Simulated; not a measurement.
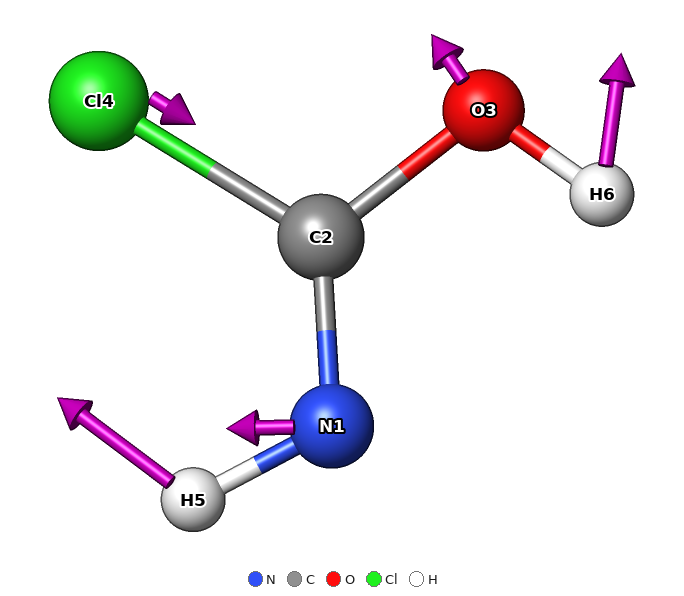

The arrows show one normal mode. Harmonic vibrations computed with RKS PBE0-D4/def2-TZVP at a stationary point of the same level.

Estimate its harmonic wavenumber.

481 cm⁻¹; it is mode 2 of 12 counted from the lowest.

A run of the PBE0-D4/def2-TZVP vibrational analysis behind this (6 atoms in its input) needed 58 s on 2 threads of Arm Neoverse V1. The host was shared with other jobs. The program was a development build.
